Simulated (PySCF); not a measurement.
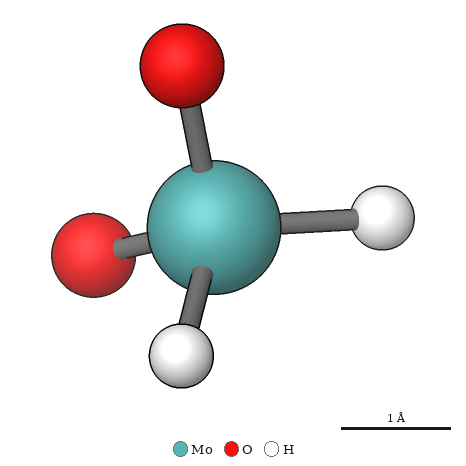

Ball-and-stick drawing of a structure. Every bond is drawn as one stick, whatever its order.

Charge 0, singlet.

> What is the molecular formula?

H₂MoO₂, 5 atoms: 2 hydrogen, 1 molybdenum and 2 oxygen.

> What is the point group of this geometry?

C2v.

> How many sets of symmetry-equivalent atoms are there?

3: 1 Mo, 2 O, 2 H.

> Count the bonded pairs by element.

2 Mo–O, 2 Mo–H. Sticks follow a distance rule.

More results for the same structure follow; atom numbers are the same in all pictures, views and colours differ. The computed structure is the end point of a PBE0/def2-TZVP with core potentials optimisation.

### Geometry

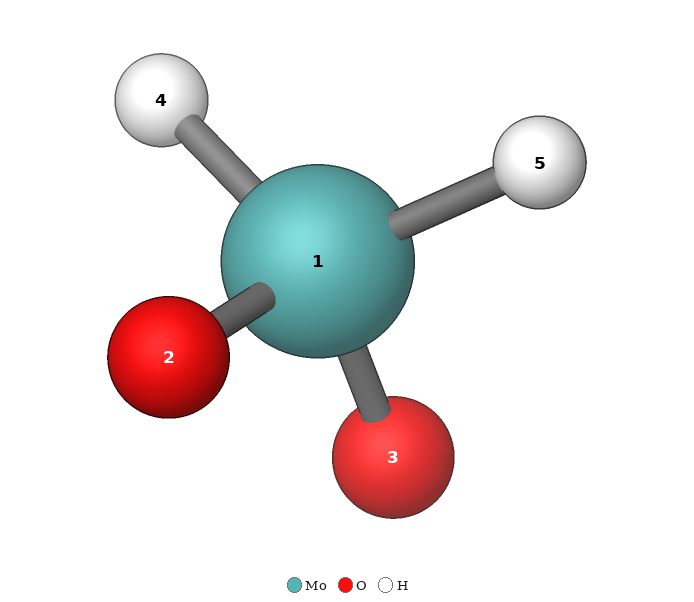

Atoms carry their numbers in the input.

Estimate the angles O2–Mo1–O3, O2–Mo1–H4, H4–Mo1–H5.

```tsv
angle	degrees
O2–Mo1–O3	108.8
O2–Mo1–H4	107.0
H4–Mo1–H5	119.8
```

### Electronic properties

Level of theory: RKS-based PBE0, Mo def2-TZVP with ECP28, O def2-TZVP, H def2-TZVP; scalar-relativistic core potentials; density fitting (PySCF 2.14.0).

Predict the main results.

- dipole moment: 2.40 D
- HOMO energy (Kohn–Sham orbital): −9.56 eV
- LUMO energy (Kohn–Sham orbital): −3.71 eV
- HOMO–LUMO gap: 5.85 eV
- mean static polarisability: 43.2 bohr³
- ideal-gas entropy at 298 K (rigid rotor, harmonic): 274.4 J/(mol K)
- harmonic zero-point energy: 53.4 kJ/mol

### Vibrations

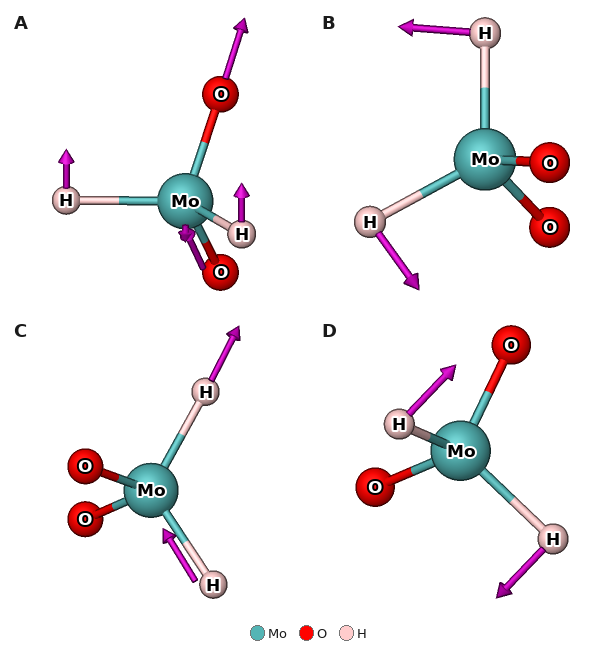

4 normal modes of one molecule or complex, as arrows. Harmonic vibrations computed with RKS-based PBE0, Mo def2-TZVP with ECP28, O def2-TZVP, H def2-TZVP; scalar-relativistic core potentials; density fitting (PySCF 2.14.0) at a stationary point of the same level.

> Match the panels to the wavenumbers 485 cm⁻¹, 659 cm⁻¹, 1059 cm⁻¹, 1936 cm⁻¹.

A: 1059 cm⁻¹, out-of-phase stretching of 2 Mo–O bonds
B: 485 cm⁻¹, H–Mo–O bending
C: 1936 cm⁻¹, out-of-phase stretching of 2 Mo–H bonds
D: 659 cm⁻¹, H–Mo–O bending

### Thermal motion

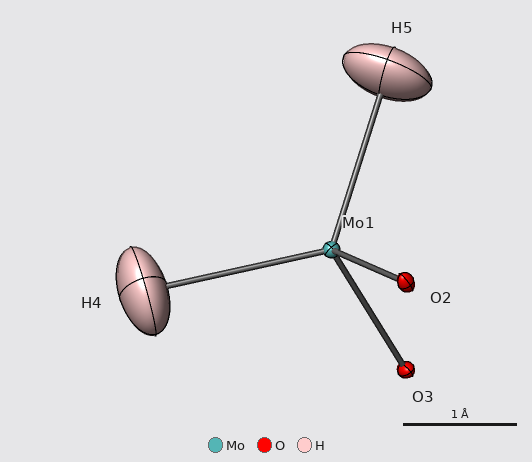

Displacement ellipsoids at the 50 % level, enlarged 1.5 times, from the internal vibrations of the free molecule (harmonic, no overall translation or rotation; no half-axis is drawn under 0.075 Å). Vibrations computed with RKS-based PBE0, Mo def2-TZVP with ECP28, O def2-TZVP, H def2-TZVP; scalar-relativistic core potentials; density fitting (PySCF 2.14.0). Temperature: 400 K.

> Which atom moves most?

H4, H5, with U_eq = 0.0232 Å².

> Does H5 move more along its bond or across it?

Across it: the root-mean-square amplitude is 0.093 Å along the bond and up to 0.178 Å across, since bending and torsion are softer than stretching.

Give the displacement parameters, one line for each set of equivalent atoms.

```csv
atom,U_eq (Å²),rms amplitudes (Å)
Mo1,0.00007,"0.006, 0.006, 0.011"
"O2, O3",0.0011,"0.017, 0.029, 0.047"
"H4, H5",0.0232,"0.093, 0.172, 0.178"
```

### Charges

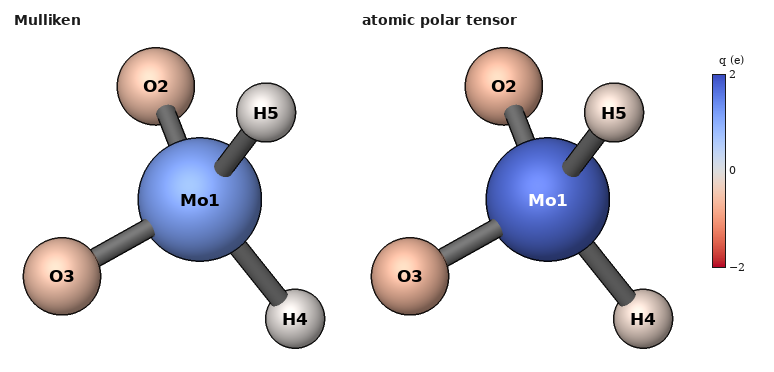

Atomic charges of one calculation by 2 schemes, on one colour scale. Level of theory: PBE0/def2-TZVP, core potentials on Mo (PySCF 2.14.0).

> Which scheme gives the most polar picture (largest mean size of the charges)?

The atomic polar tensor charges are the largest in size here.

List the charges (e), one line for each set of equivalent atoms.

```json
{"atom": "Mo1", "Mulliken": "1.13", "atomic polar tensor": "1.67"}
{"atom": "O2, O3", "Mulliken": "−0.51", "atomic polar tensor": "−0.62"}
{"atom": "H4, H5", "Mulliken": "−0.06", "atomic polar tensor": "−0.22"}
```

Mulliken values depend strongly on the basis set and can even reverse the polarity of a bond. The search tried a few shapes and spins; others may lie lower.

The PySCF run behind this (5 atoms in its input) took 40 s (wall time) on 4 threads of AMD EPYC 7R43 (Zen 3). The host was shared with other jobs, which can slow a run.
